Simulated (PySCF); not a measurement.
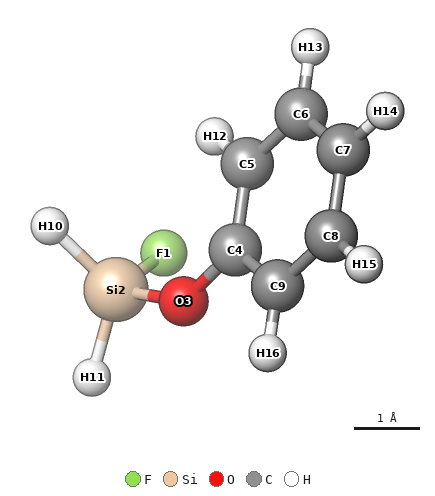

**Figure 1.** The structure (ball-and-stick view, seen at a tilt; atoms are numbered from 1 in the order of the input).

C6H7FOSi: excited-state calculation

The run: excited-state calculation of C6H7FOSi. Method and program: TDDFT PBE0/def2-SVPD, vertical, gas phase, core orbitals frozen in the response (PySCF 2.14.0).

The geometry comes from this level: GFN2-xTB.

## Input
```
{"job": {"kind": "uv", "xc": "PBE0", "basis": "def2-SVPD", "nstates": 6, "ntriplets": 2}, "charge": 0, "multiplicity": 1}
F      3.256888    -1.086403    -0.573065
Si     2.953618     0.130840     0.435915
O      1.517037     0.779763     0.105783
C      0.222907     0.375219     0.118291
C     -0.135145    -0.950098     0.324726
C     -1.470402    -1.310756     0.320302
C     -2.452861    -0.358338     0.110712
C     -2.094154     0.963311    -0.095916
C     -0.762482     1.333972    -0.092475
H      3.037684    -0.484406     1.749501
H      3.839748     1.219974     0.099785
H      0.638117    -1.687062     0.480663
H     -1.742497    -2.343360     0.480198
H     -3.493412    -0.645163     0.107155
H     -2.854869     1.711791    -0.260845
H     -0.467778     2.359659    -0.252207
```

The first line tells a small driver script what to run in PySCF; the rest is the geometry in Å.

Launched with:
```bash
OMP_NUM_THREADS=1 python <driver script> task.json out
```

## What the program printed
```
coarse grid: 14656 points
cycle   1  E = -696.3508380547  dE =  1.490e+00  |g| = 7.477e-01  |ddm| = 1.832e+01
cycle   2  E = -696.2507114448  dE =  1.001e-01  |g| = 1.071e+00  |ddm| = 4.118e+00
cycle   3  E = -696.4577162257  dE = -2.070e-01  |g| = 8.593e-02  |ddm| = 1.946e+00
cycle   4  E = -696.4589902622  dE = -1.274e-03  |g| = 3.894e-02  |ddm| = 3.388e-01
cycle   5  E = -696.4593501879  dE = -3.599e-04  |g| = 9.997e-03  |ddm| = 1.606e-01
cycle   6  E = -696.4593695269  dE = -1.934e-05  |g| = 4.073e-03  |ddm| = 3.675e-02
cycle   7  E = -696.4593733943  dE = -3.867e-06  |g| = 6.829e-04  |ddm| = 1.166e-02
final grid: 139592 points
cycle   8  E = -696.5564840613  dE = -2.772e-05  |g| = 8.694e-03  |ddm| = 2.548e-01
cycle   9  E = -696.5564672713  dE =  1.679e-05  |g| = 1.276e-02  |ddm| = 6.814e-02
cycle  10  E = -696.5565005538  dE = -3.328e-05  |g| = 1.277e-03  |ddm| = 3.398e-02
cycle  11  E = -696.5565009270  dE = -3.732e-07  |g| = 2.687e-04  |ddm| = 5.031e-03
cycle  12  E = -696.5565009409  dE = -1.390e-08  |g| = 1.115e-04  |ddm| = 1.337e-03
cycle  13  E = -696.5565009440  dE = -3.118e-09  |g| = 3.428e-05  |ddm| = 3.651e-04
cycle  14  E = -696.5565009444  dE = -3.229e-10  |g| = 8.110e-06  |ddm| = 1.313e-04
```

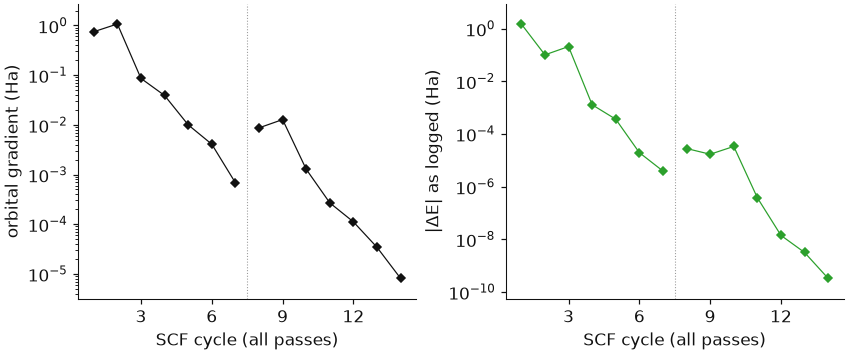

**Figure 2.** Convergence of the self-consistent field: orbital gradient and size of the energy change against the SCF cycle. The dotted line marks the change from a coarse to the final integration grid. The first 7 cycles use a coarse grid, the final grid takes over at cycle 8, and the field converges after 14 cycles in all.

```
converged SCF energy = -696.5565009444

Static polarisability (au): isotropic 94.443, principal 62.040 97.220 124.068

Singlet excitations
state   eV       nm        f      main configurations
  1   5.3309    232.6   0.01519   H->L 0.73, H-1->L+1 0.25
  2   5.9241    209.3   0.11987   H->L+1 0.81, H-1->L 0.16
  3   6.4767    191.4   0.03631   H->L+2 0.73, H-1->L 0.17
  4   6.5868    188.2   0.03831   H->L+3 0.80, H-1->L 0.09
  5   6.8418    181.2   0.17665   H-1->L+1 0.38, H->L+4 0.35, H->L 0.10
  6   6.9011    179.7   0.12009   H->L+4 0.39, H-1->L+1 0.24, H-1->L+2 0.10

Triplet excitations (Tamm-Dancoff, eV): 4.0905 4.4880
```

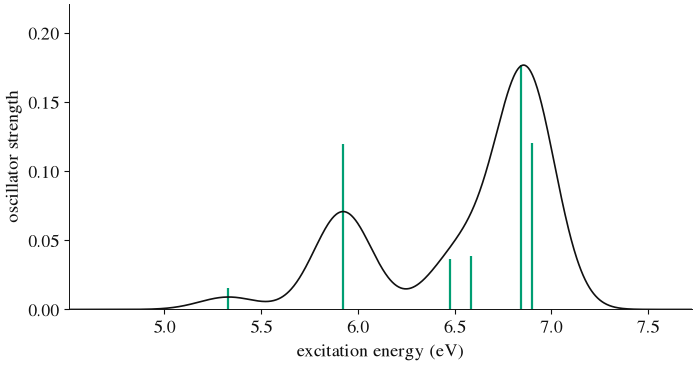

**Figure 3.** Computed excitations as sticks (degenerate states added up, dark ones marked on the axis), with a Gaussian envelope of 0.35 eV full width at half maximum, scaled to the tallest. Of the 6 states the lowest lies at 5.33 eV (f = 0.015); the strongest line is at 6.84 eV, or 181 nm (f = 0.177).

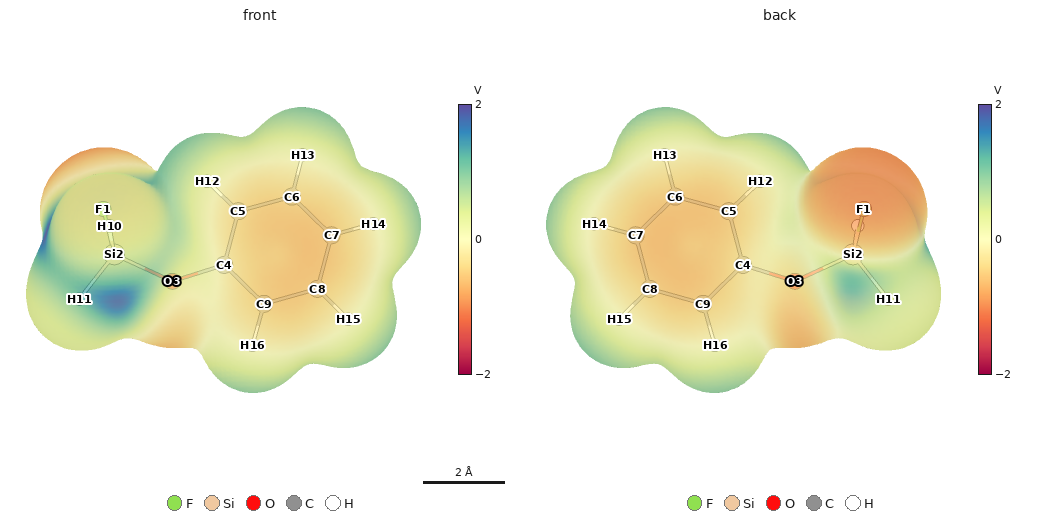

**Figure 4.** The molecular electrostatic potential painted on the density surface at 0.002 e/bohr³, seen face on and from behind; the colour scale runs from red (negative) to blue (positive). A positive charge is drawn to the negative regions and a negative charge to the positive ones.

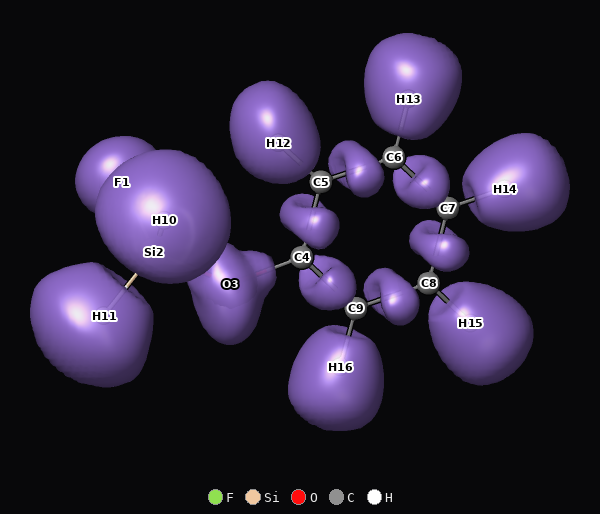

**Figure 5.** Isosurface of the electron localisation function at 0.75 (purple), seen at a tilt. Only the valence region is drawn (cores and ρ < 0.01 e/Å³ removed). Along the contacts the grid gives the following. C–O (1.36 Å): the ELF peaks at about 0.90 between the atoms, which marks a shared but strongly polarised pair.

## Summary

- outcome: converged
- total energy: −696.556501 hartree
- HOMO: −6.96 eV
- LUMO: −0.43 eV
- dipole moment: 1.40 D
- mean polarisability: 94.44 a.u.
- lowest singlet excitation: 5.33 eV
- hardware: 1 CPU thread, shared host
- wall time: 68 s
- peak memory: 1 GiB

Hardware: one thread of Arm Neoverse V2. The machine was shared with other jobs.
